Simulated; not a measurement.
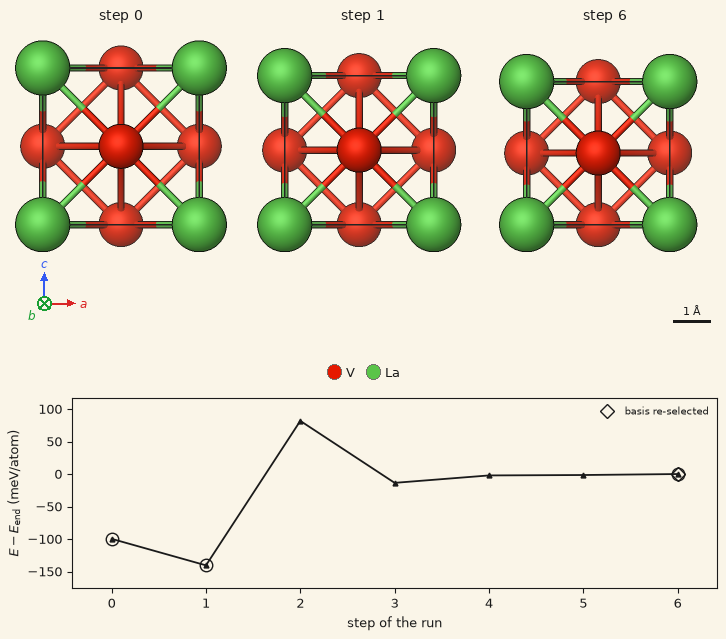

Frames of a relaxation of a crystal of LaV3 (a generated structure, set up in Pm-3m), marked on the history of the run. A ball-and-stick model of the cell of the calculation, seen along the b axis.

The start is a swapped structure.

The calculation used an electronic-structure code, DFT, PAW plane waves, PBE. Settings: plane-wave cutoff 420 eV; k-point mesh 8 × 8 × 8; occupations fermi dirac; smearing width 0.1 eV; no spin polarisation; cell and atoms relaxed; force threshold 0.03 eV/Å; at most 80 steps.

**What happens along the run?**

After 5 accepted moves (6 points after the start) the energy has risen by 99.7 meV per atom. With the target pressure of 20 GPa, the enthalpy E + pV changes by −493 meV per atom. All forces vanish by symmetry, so only the cell relaxes. The pressure goes from −7.44 to 20.02 GPa. At 1 point the geometry stayed and the basis and grid were re-selected for the new cell (energy shift of 1.5 meV per atom at most each time). No atom moves by more than 0.005 Å relative to the cell. Cell: a = b = c 4.302 → 3.929 Å (−8.7 %). Volume −23.8 %. Some distances before and after: V–V 3.042 → 2.778 Å, La–V 3.042 → 2.778 Å. The space group stays Pm-3m (No. 221). Cost: 36 s on 2 threads of Arm Neoverse V1, on a shared host, peak memory 0.43 GiB. From step 0 to 1: volume −13.9 %, energy −40.8 meV per atom. From step 1 to 6: volume −11.5 %, energy +140 meV per atom.

| step | E − E(0), meV/atom | pressure, GPa | volume, Å³/atom | note |
| --- | --- | --- | --- | --- |
| 0 | 0.00 | -7.44 | 19.906 |  |
| 1 | -40.80 | 4.18 | 17.134 |  |
| 2 | 181.47 | 26.69 | 14.587 |  |
| 3 | 86.11 | 18.96 | 15.261 |  |
| 4 | 97.53 | 19.95 | 15.167 |  |
| 5 | 98.17 | 20.00 | 15.162 |  |
| 6 | 99.67 | 20.02 | 15.162 | same geometry, new basis |
